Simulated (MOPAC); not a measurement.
## Run report: BSiH4F, geometry relaxation

- system: BSiH4F
- method: PM7, closed shell, dispersion built in (MOPAC 23.2.5)

The geometry comes from this level: PBE0-D4/def2-TZVP.

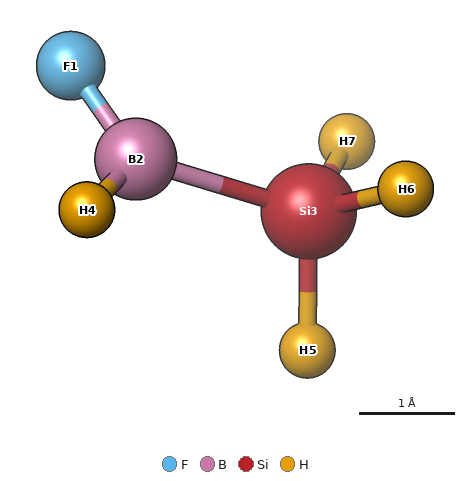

**Figure 1.** The starting structure (ball-and-stick view, seen at a tilt; atoms are numbered from 1 in the order of the input). Bond lengths as drawn: B–F 1.32 Å, B–H 1.20 Å, B–Si 2.04 Å and H–Si 1.49 Å.

Key numbers

- outcome: converged
- heat of formation: −63.45 kcal/mol
- basis functions: 21
- largest force: 0.005 eV/Å
- HOMO: −10.32 eV
- LUMO: −0.74 eV
- dipole moment: 1.21 D
- hardware: 1 thread of Arm Neoverse V2, 24 GiB of memory available, shared host
- peak memory: 0.12 GiB

Notes

MOPAC's energies along a path are heats of formation.

Input file (run.mop)
```
CYCLES=200 GNORM=0.2 PM7 AUX(PRECISION=6) T=10M THREADS=1
BFH4Si

F     -1.379400 +1    -1.601500 +1     0.571800 +1
B     -0.186700 +1    -1.168700 +1     0.204000 +1
Si     0.146300 +1     0.805600 +1    -0.161100 +1
H      0.673400 +1    -2.004900 +1     0.107300 +1
H      0.733100 +1     0.954500 +1    -1.522300 +1
H      1.152900 +1     1.303800 +1     0.818800 +1
H     -1.078400 +1     1.642900 +1    -0.064200 +1
```

Launch command:
```bash
mopac run.mop
```

Log
```
MOPAC v23.2.5
PM7 CALCULATION RESULTS

 *  PM7        - The PM7 Hamiltonian to be used
 *  THREADS=1  - MULTI-THREADING NOT USED
 *  CYCLES=    - DO A MAXIMUM OF 200 STEPS
 *  GNORM      - EXIT WHEN GRADIENT NORM DROPS BELOW 0.200
 *  AUX        - OUTPUT AUXILIARY INFORMATION
CYCLES=200 GNORM=0.2 PM7 AUX(PRECISION=6) T=10M THREADS=1
 BFH4Si

   ATOM   CHEMICAL          X               Y               Z
  NUMBER   SYMBOL      (ANGSTROMS)     (ANGSTROMS)     (ANGSTROMS)

     1       F         -1.37940000  *  -1.60150000  *   0.57180000  *
     2       B         -0.18670000  *  -1.16870000  *   0.20400000  *
     3      Si          0.14630000  *   0.80560000  *  -0.16110000  *
     4       H          0.67340000  *  -2.00490000  *   0.10730000  *
     5       H          0.73310000  *   0.95450000  *  -1.52230000  *
     6       H          1.15290000  *   1.30380000  *   0.81880000  *
     7       H         -1.07840000  *   1.64290000  *  -0.06420000  *

          CARTESIAN COORDINATES

    NO.       ATOM           X           Y           Z

     1         F         -1.3794     -1.6015      0.5718
     2         B         -0.1867     -1.1687      0.2040
     3        Si          0.1463      0.8056     -0.1611
     4         H          0.6734     -2.0049      0.1073
     5         H          0.7331      0.9545     -1.5223
     6         H          1.1529      1.3038      0.8188
     7         H         -1.0784      1.6429     -0.0642

           Empirical Formula: H4 F B Si  =     7 atoms

      MOLECULAR POINT GROUP   :   Cs

      RHF CALCULATION, NO. OF DOUBLY OCCUPIED LEVELS = 9

          Geometry optimization using EF

          DIAGONAL MATRIX USED AS START HESSIAN
```

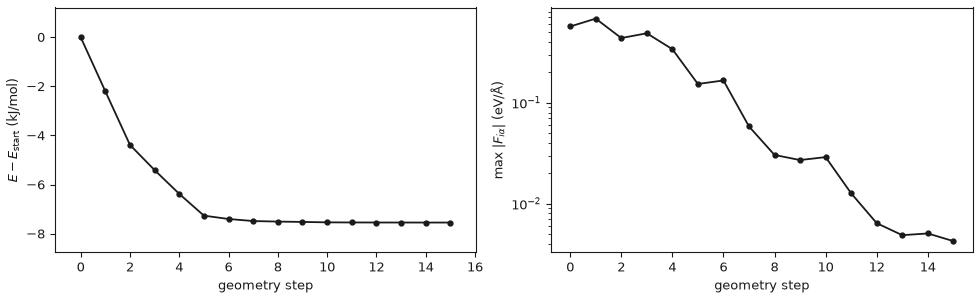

**Figure 2.** Progress of the relaxation, step by step (steps are counted from 0).

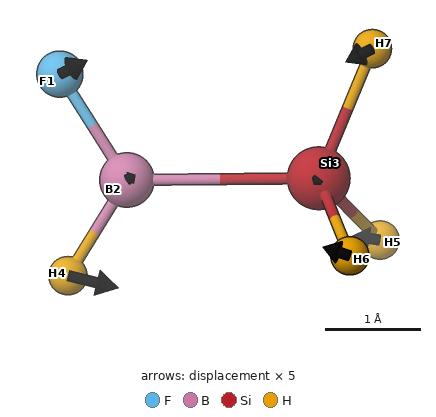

**Figure 3.** The starting structure with the displacements as black arrows, magnified 5 times (ball-and-stick view, seen at a tilt). The two geometries are laid on each other by the best rigid fit. Over 15 geometry steps the energy falls by 7.55 kJ/mol. The largest force component goes from 0.57 to 0.0043 eV/Å. H4 moves most after the best rigid fit: 0.11 Å. Largest moves by element: H 0.11 Å, F 0.07 Å, B 0.02 Å, Si 0.02 Å. Among the contacts that change: Si3–H5 1.490 → 1.454 Å, B2–Si3 2.035 → 2.005 Å, B2–H4 1.203 → 1.194 Å. Among the angles that change: F1–B2–H4 116.1° → 122.7°, Si3–B2–H4 122.9° → 117.6°, H5–Si3–H6 107.5° → 110.3°. (Atoms are counted from 1 in the order of the input.)

```
 CYCLE:     1 TIME:   0.004 TIME LEFT: 10.00M  GRAD.:    30.371 HEAT: -61.64797
 CYCLE:     2 TIME:   0.004 TIME LEFT: 10.00M  GRAD.:    29.660 HEAT: -62.17419
 CYCLE:     3 TIME:   0.000 TIME LEFT: 10.00M  GRAD.:    18.130 HEAT: -62.69600
 CYCLE:     4 TIME:   0.004 TIME LEFT: 10.00M  GRAD.:    18.405 HEAT: -62.94124
 CYCLE:     5 TIME:   0.000 TIME LEFT: 10.00M  GRAD.:    11.757 HEAT: -63.17234
 CYCLE:     6 TIME:   0.004 TIME LEFT: 10.00M  GRAD.:     6.815 HEAT: -63.38422
 CYCLE:     7 TIME:   0.000 TIME LEFT: 10.00M  GRAD.:     6.984 HEAT: -63.41672
 CYCLE:     8 TIME:   0.004 TIME LEFT: 10.00M  GRAD.:     2.745 HEAT: -63.43692
 CYCLE:     9 TIME:   0.000 TIME LEFT: 10.00M  GRAD.:     1.735 HEAT: -63.44213
 CYCLE:    10 TIME:   0.004 TIME LEFT: 10.00M  GRAD.:     1.294 HEAT: -63.44551
 CYCLE:    11 TIME:   0.000 TIME LEFT: 10.00M  GRAD.:     1.130 HEAT: -63.44951
 CYCLE:    12 TIME:   0.004 TIME LEFT: 10.00M  GRAD.:     0.538 HEAT: -63.45059
 CYCLE:    13 TIME:   0.000 TIME LEFT: 10.00M  GRAD.:     0.288 HEAT: -63.45106
 CYCLE:    14 TIME:   0.004 TIME LEFT: 10.00M  GRAD.:     0.246 HEAT: -63.45126
 CYCLE:    15 TIME:   0.004 TIME LEFT: 10.00M  GRAD.:     0.213 HEAT: -63.45151
 CYCLE:    16 TIME:   0.000 TIME LEFT: 10.00M  GRAD.:     0.176 HEAT: -63.45158

     GRADIENT =  0.17574 IS LESS THAN CUTOFF =  0.20000

 -------------------------------------------------------------------------------
 CYCLES=200 GNORM=0.2 PM7 AUX(PRECISION=6) T=10M THREADS=1
 BFH4Si

     GEOMETRY OPTIMISED USING EIGENVECTOR FOLLOWING (EF).
     SCF FIELD WAS ACHIEVED

                              PM7 CALCULATION

          FINAL HEAT OF FORMATION =        -63.45158 KCAL/MOL =    -265.48143 KJ/MOL

          COSMO AREA              =        105.60 SQUARE ANGSTROMS
          COSMO VOLUME            =         92.52 CUBIC ANGSTROMS

          GRADIENT NORM           =          0.17574          =       0.06642 PER ATOM
          IONIZATION POTENTIAL    =         10.316808 EV
          HOMO LUMO ENERGIES (EV) =        -10.317 -0.742
          NO. OF FILLED LEVELS    =          9
          MOLECULAR WEIGHT        =         61.9255         POINT GROUP:  C1

          MOLECULAR DIMENSIONS (Angstroms)

            Atom       Atom       Distance
            H     7    H     4     3.91619
            F     1    H     5     3.61450
            H     5    H     6     2.21797

          SCF CALCULATIONS        =         17

          WALL-CLOCK TIME         =      0.043 SECONDS
          COMPUTATION TIME        =      0.024 SECONDS

   ATOM   CHEMICAL          X               Y               Z
  NUMBER   SYMBOL      (ANGSTROMS)     (ANGSTROMS)     (ANGSTROMS)

     1       F         -1.38104635  *  -1.56059033  *   0.57183319  *
     2       B         -0.18287521  *  -1.16033716  *   0.19896024  *
     3      Si          0.14774493  *   0.78501647  *  -0.15778177  *
     4       H          0.73559138  *  -1.91085684  *   0.06371535  *
     5       H          0.70541283  *   0.90552515  *  -1.49547320  *
     6       H          1.10734102  *   1.24870187  *   0.83190930  *
     7       H         -1.08035088  *   1.55658419  *  -0.06170681  *

                             CARTESIAN COORDINATES

   1    F       -1.381046346    -1.560590332     0.571833194
   2    B       -0.182875214    -1.160337156     0.198960241
   3   Si        0.147744931     0.785016466    -0.157781767
   4    H        0.735591376    -1.910856839     0.063715355
   5    H        0.705412835     0.905525153    -1.495473198
   6    H        1.107341023     1.248701875     0.831909300
   7    H       -1.080350878     1.556584188    -0.061706808

           Empirical Formula: H4 F B Si  =     7 atoms

      MOLECULAR POINT GROUP   :   C1

                  EIGENVALUES
 -40.38453 -18.93989 -16.84630 -16.31767 -15.64532 -13.76659 -12.70820 -12.49842
 -10.31681  -0.74246   0.67674   2.46385   2.58371   3.03292   4.60643   7.82711
  20.39412  20.44753  20.94048  21.22820  21.23773

              NET ATOMIC CHARGES AND DIPOLE CONTRIBUTIONS

  ATOM NO.   TYPE          CHARGE      No. of ELECS.   s-Pop       p-Pop       d-Pop
    1          F          -0.300367        7.3004     1.94127     5.35910
    2          B           0.252996        2.7470     0.81116     1.93584
    3         Si          -0.038272        4.0383     0.91924     3.02300     0.09603
    4          H           0.042258        0.9577     0.95774
    5          H           0.012609        0.9874     0.98739
    6          H           0.013788        0.9862     0.98621
    7          H           0.016989        0.9830     0.98301
 DIPOLE           X         Y         Z       TOTAL
 POINT-CHG.     1.920     0.574    -0.582     2.087
 HYBRID        -0.761    -0.476     0.265     0.936
 SUM            1.159     0.097    -0.317     1.206

          ATOMIC ORBITAL ELECTRON POPULATIONS

     Atom    s        px        py        pz      x^2-y^2     xz        z^2       yz        xy
    1  F   1.94127   1.58639   1.93469   1.83802
    2  B   0.81116   0.70099   1.04840   0.18646
    3 Si   0.91924   1.01322   1.00249   1.00729   0.01820   0.02337   0.02510   0.00586   0.02351
    4  H   0.95774
    5  H   0.98739
    6  H   0.98621
    7  H   0.98301

 *                    *
 * JOB ENDED NORMALLY *
 *                    *

 TOTAL JOB TIME:             0.05 SECONDS

 == MOPAC DONE ==
```

Trajectory as extended XYZ (Å, eV, eV/Å), 16 frames, from step=0 to step=15
```
7
Properties=species:S:1:pos:R:3:forces:R:3 step=0 energy=-2.67331
F    -1.3794   -1.6015    0.5718   -0.1144   0.2952  -0.0156
B    -0.1867   -1.1687    0.2040    0.0057  -0.0719   0.0120
Si    0.1463    0.8056   -0.1611    0.2630   0.2579  -0.0685
H     0.6734   -2.0049    0.1073    0.1525   0.3859  -0.0957
H     0.7331    0.9545   -1.5223   -0.3061  -0.1386   0.5691
H     1.1529    1.3038    0.8188   -0.4749  -0.2856  -0.3763
H    -1.0784    1.6429   -0.0642    0.4742  -0.4429  -0.0251
7
Properties=species:S:1:pos:R:3:forces:R:3 step=1 energy=-2.69613
F    -1.3810   -1.5979    0.5709   -0.1569   0.2246   0.0170
B    -0.1863   -1.1762    0.2076   -0.0728   0.3313  -0.0547
Si    0.1485    0.8122   -0.1648   -0.3862  -0.4816   0.6100
H     0.6774   -1.9877    0.0973    0.2986   0.1559  -0.0859
H     0.7253    0.9476   -1.4557    0.1688  -0.0175  -0.6809
H     1.1409    1.2905    0.7766    0.0027  -0.0203   0.1887
H    -1.0686    1.6204   -0.0668    0.1458  -0.1924   0.0058
7
Properties=species:S:1:pos:R:3:forces:R:3 step=2 energy=-2.71876
F    -1.3797   -1.5901    0.5686   -0.1192   0.2015   0.0060
B    -0.1843   -1.1672    0.2049   -0.1049   0.0733   0.0149
Si    0.1446    0.8018   -0.1508    0.0215  -0.2905  -0.4373
H     0.6844   -1.9762    0.0919    0.2485   0.1621  -0.0782
H     0.7260    0.9439   -1.4893   -0.1514  -0.1119   0.1292
H     1.1366    1.2879    0.7712    0.1308   0.0425   0.3093
H    -1.0633    1.6067   -0.0778   -0.0253  -0.0769   0.0563
7
Properties=species:S:1:pos:R:3:forces:R:3 step=3 energy=-2.72939
F    -1.3781   -1.5813    0.5691   -0.1166   0.1549   0.0285
B    -0.1835   -1.1572    0.2065   -0.0302  -0.2198  -0.0194
Si    0.1411    0.7881   -0.1580    0.4874   0.2155   0.0782
H     0.6947   -1.9618    0.0780    0.1316   0.2018  -0.0380
H     0.7227    0.9401   -1.4918   -0.1122  -0.1011   0.1043
H     1.1370    1.2894    0.8094   -0.2953  -0.1966  -0.1788
H    -1.0617    1.5959   -0.0689   -0.0646  -0.0547   0.0253
7
Properties=species:S:1:pos:R:3:forces:R:3 step=4 energy=-2.73941
F    -1.3793   -1.5772    0.5690   -0.1372   0.0947   0.0435
B    -0.1838   -1.1613    0.2073   -0.0365  -0.0146  -0.0478
Si    0.1431    0.7883   -0.1571    0.3391   0.0643   0.0385
H     0.7024   -1.9467    0.0716    0.1729   0.0758  -0.0303
H     0.7190    0.9342   -1.4889   -0.0718  -0.0837   0.0257
H     1.1295    1.2836    0.8063   -0.1610  -0.1229  -0.0576
H    -1.0628    1.5864   -0.0690   -0.1055  -0.0137   0.0279
7
Properties=species:S:1:pos:R:3:forces:R:3 step=5 energy=-2.74860
F    -1.3841   -1.5703    0.5717    0.1148   0.0853  -0.0249
B    -0.1841   -1.1587    0.2034   -0.1534  -0.0707   0.0134
Si    0.1491    0.7846   -0.1559   -0.0077   0.0164  -0.0285
H     0.7257   -1.9155    0.0578    0.0555  -0.0003   0.0032
H     0.7099    0.9183   -1.4868    0.0141  -0.0378  -0.0939
H     1.1119    1.2705    0.8118    0.0579  -0.0054   0.1113
H    -1.0694    1.5654   -0.0682   -0.0811   0.0123   0.0194
7
Properties=species:S:1:pos:R:3:forces:R:3 step=6 energy=-2.75001
F    -1.3825   -1.5647    0.5714   -0.1307  -0.0541   0.0546
B    -0.1879   -1.1634    0.2046    0.1662   0.1512  -0.0987
Si    0.1508    0.7846   -0.1573   -0.0128  -0.0277  -0.0025
H     0.7354   -1.9033    0.0524   -0.0007  -0.0400   0.0231
H     0.7065    0.9107   -1.4947    0.0032  -0.0229  -0.0115
H     1.1064    1.2651    0.8257    0.0256  -0.0201   0.0301
H    -1.0737    1.5577   -0.0642   -0.0508   0.0135   0.0050
7
Properties=species:S:1:pos:R:3:forces:R:3 step=7 energy=-2.75088
F    -1.3839   -1.5658    0.5735    0.0577   0.0216  -0.0164
B    -0.1861   -1.1616    0.1998   -0.0451   0.0582   0.0042
Si    0.1510    0.7849   -0.1574   -0.0033   0.0090   0.0095
H     0.7351   -1.9042    0.0566    0.0187  -0.0450   0.0050
H     0.7068    0.9094   -1.4956    0.0030  -0.0144   0.0005
H     1.1067    1.2641    0.8297   -0.0031  -0.0322  -0.0058
H    -1.0749    1.5583   -0.0645   -0.0278   0.0028   0.0029
7
Properties=species:S:1:pos:R:3:forces:R:3 step=8 energy=-2.75111
F    -1.3830   -1.5662    0.5733    0.0304   0.0244  -0.0113
B    -0.1867   -1.1595    0.1993    0.0184  -0.0233   0.0028
Si    0.1507    0.7848   -0.1572   -0.0209   0.0304  -0.0050
H     0.7346   -1.9076    0.0585   -0.0239   0.0093   0.0082
H     0.7070    0.9086   -1.4951    0.0023  -0.0120  -0.0035
H     1.1071    1.2625    0.8287    0.0058  -0.0246   0.0068
H    -1.0757    1.5590   -0.0643   -0.0122  -0.0042   0.0019
7
Properties=species:S:1:pos:R:3:forces:R:3 step=9 energy=-2.75126
F    -1.3824   -1.5655    0.5732    0.0117   0.0188  -0.0072
B    -0.1864   -1.1596    0.1987    0.0271  -0.0142   0.0040
Si    0.1503    0.7852   -0.1573   -0.0147   0.0204  -0.0055
H     0.7345   -1.9081    0.0600   -0.0172   0.0076   0.0046
H     0.7070    0.9071   -1.4956   -0.0005  -0.0071   0.0034
H     1.1071    1.2601    0.8300    0.0017  -0.0219   0.0004
H    -1.0766    1.5587   -0.0635   -0.0081  -0.0036   0.0004
7
Properties=species:S:1:pos:R:3:forces:R:3 step=10 energy=-2.75143
F    -1.3805   -1.5619    0.5724   -0.0289  -0.0002   0.0030
B    -0.1844   -1.1597    0.1976    0.0181   0.0138   0.0080
Si    0.1484    0.7860   -0.1578    0.0023  -0.0184   0.0004
H     0.7343   -1.9093    0.0642    0.0146  -0.0087  -0.0055
H     0.7063    0.9013   -1.4962   -0.0042   0.0119   0.0067
H     1.1067    1.2497    0.8334   -0.0013  -0.0022  -0.0080
H    -1.0800    1.5564   -0.0606   -0.0006   0.0037  -0.0045
7
Properties=species:S:1:pos:R:3:forces:R:3 step=11 energy=-2.75148
F    -1.3810   -1.5624    0.5723   -0.0127   0.0044   0.0004
B    -0.1844   -1.1595    0.1984    0.0104   0.0022   0.0044
Si    0.1486    0.7856   -0.1577   -0.0013  -0.0068  -0.0016
H     0.7343   -1.9093    0.0628    0.0077  -0.0044  -0.0005
H     0.7064    0.9029   -1.4958   -0.0029   0.0069   0.0024
H     1.1069    1.2515    0.8322    0.0015  -0.0040  -0.0022
H    -1.0794    1.5570   -0.0613   -0.0026   0.0016  -0.0029
7
Properties=species:S:1:pos:R:3:forces:R:3 step=12 energy=-2.75150
F    -1.3812   -1.5621    0.5720    0.0005   0.0062  -0.0006
B    -0.1837   -1.1595    0.1992   -0.0015  -0.0064  -0.0003
Si    0.1483    0.7853   -0.1577   -0.0008   0.0013  -0.0011
H     0.7346   -1.9097    0.0620    0.0034  -0.0017   0.0031
H     0.7063    0.9040   -1.4954   -0.0023   0.0040  -0.0014
H     1.1071    1.2512    0.8314    0.0026  -0.0026   0.0016
H    -1.0794    1.5572   -0.0616   -0.0018  -0.0008  -0.0014
7
Properties=species:S:1:pos:R:3:forces:R:3 step=13 energy=-2.75151
F    -1.3812   -1.5617    0.5719    0.0017   0.0044  -0.0001
B    -0.1834   -1.1597    0.1993   -0.0037  -0.0049  -0.0014
Si    0.1481    0.7852   -0.1577    0.0010   0.0007  -0.0009
H     0.7349   -1.9100    0.0622    0.0024  -0.0014   0.0032
H     0.7061    0.9042   -1.4954   -0.0023   0.0038  -0.0015
H     1.1072    1.2504    0.8315    0.0017  -0.0012   0.0014
H    -1.0797    1.5571   -0.0616   -0.0008  -0.0014  -0.0007
7
Properties=species:S:1:pos:R:3:forces:R:3 step=14 energy=-2.75152
F    -1.3810   -1.5605    0.5718    0.0008  -0.0012  -0.0001
B    -0.1828   -1.1603    0.1990   -0.0026   0.0018  -0.0007
Si    0.1477    0.7850   -0.1578    0.0051  -0.0022  -0.0016
H     0.7356   -1.9109    0.0635   -0.0016  -0.0002   0.0022
H     0.7054    0.9052   -1.4954   -0.0020   0.0035  -0.0006
H     1.1073    1.2484    0.8320   -0.0014   0.0011  -0.0006
H    -1.0805    1.5566   -0.0618    0.0017  -0.0027   0.0013
7
Properties=species:S:1:pos:R:3:forces:R:3 step=15 energy=-2.75152
F    -1.3810   -1.5606    0.5718    0.0003  -0.0010  -0.0002
B    -0.1829   -1.1603    0.1990   -0.0012   0.0016  -0.0003
Si    0.1477    0.7850   -0.1578    0.0043  -0.0013  -0.0018
H     0.7356   -1.9109    0.0637   -0.0015   0.0001   0.0022
H     0.7054    0.9055   -1.4955   -0.0018   0.0028  -0.0007
H     1.1073    1.2487    0.8319   -0.0012   0.0004  -0.0004
H    -1.0804    1.5566   -0.0617    0.0012  -0.0026   0.0012
```

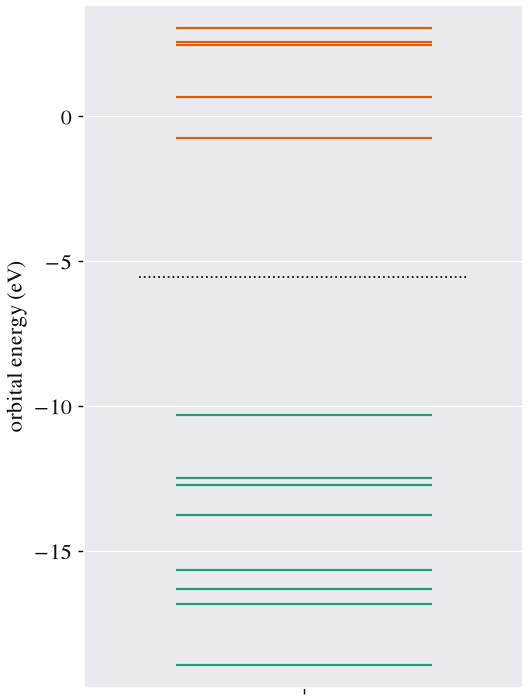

**Figure 4.** Orbital energies near the frontier; the dotted line parts filled from empty levels, and levels within 0.02 eV of each other stand side by side. Highest filled −10.32 eV, lowest empty −0.74 eV, 9.58 eV apart.
